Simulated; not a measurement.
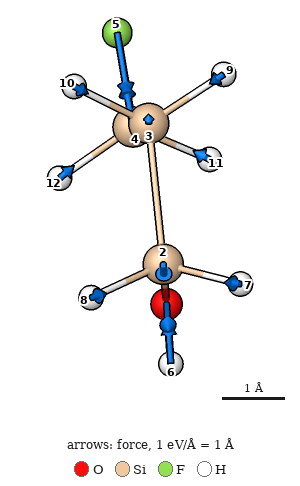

Starting geometry of Si3H7OF with the computed forces as blue arrows. The picture is a ball-and-stick view, seen from a free direction.

The start comes from PBE-D4/def2-SVP.

Level of theory: RKS PBE0-D4/def2-TZVP.

Input
```yaml
crystal:
  periodic: [false, false, false]
  atoms:
    - {symbol: O, position_ang: [0.118686, -0.555387, 1.794087]}
    - {symbol: Si, position_ang: [-0.472521, 0.976317, 1.359550]}
    - {symbol: Si, position_ang: [-0.158274, 0.891984, -0.970747]}
    - {symbol: Si, position_ang: [0.550000, -1.335744, -1.274186]}
    - {symbol: F, position_ang: [0.763895, -1.638616, -2.881125]}
    - {symbol: H, position_ang: [0.071531, -0.784291, 2.739412]}
    - {symbol: H, position_ang: [0.297828, 2.085792, 2.034887]}
    - {symbol: H, position_ang: [-1.924411, 1.142566, 1.742564]}
    - {symbol: H, position_ang: [0.892572, 1.866174, -1.434535]}
    - {symbol: H, position_ang: [-1.437395, 1.166542, -1.716706]}
    - {symbol: H, position_ang: [1.864866, -1.575732, -0.590085]}
    - {symbol: H, position_ang: [-0.489676, -2.294805, -0.769117]}
basis:
  gaussian: {orbitals: def2-TZVP}
hamiltonian: {xc: pbe0, dispersion: d4}
relax: {f_tol: 0.005, max_steps: 150}
```

Launched with:
```bash
dft run in.yaml --threads 4 --pin off --events-out ev --progress --plain --max-ram 10444MiB
```

What follows when this structure is relaxed?

It isn't relaxed: the largest force vector, on F5, is 1.14 eV/Å. The final displacements have little in common with the starting forces (cosine between the two patterns 0.13). After 30 accepted moves (32 points after the start) the energy has fallen by 1.85 kcal/mol. The largest force component goes from 1.1 to 0.0034 eV/Å. The line search rejected the trial steps at points 20, 25 of the run, counted from 0. The atom that moves furthest after the best rigid fit is H7 (0.67 Å). Largest moves by element: H 0.67 Å, O 0.57 Å, F 0.23 Å, Si 0.20 Å. Some distances before and after: O1–Si2 1.698 → 1.656 Å, Si4–F5 1.649 → 1.608 Å, Si2–H7 1.510 → 1.491 Å, Si4–H11 1.501 → 1.484 Å. Bond angles that change, for instance: Si2–Si3–Si4 101.6° → 106.2°, O1–Si2–Si3 100.1° → 104.5°, Si3–Si2–H8 112.5° → 110.2°. Among other motions, groups turn about Si2–Si3 by about 30°.

Timing: the PBE0-D4/def2-TZVP relaxation behind this (12 atoms in its input) needed 1.9 min of wall time on 4 threads of Arm Neoverse V2. The host was shared with other jobs. The program was a development build.
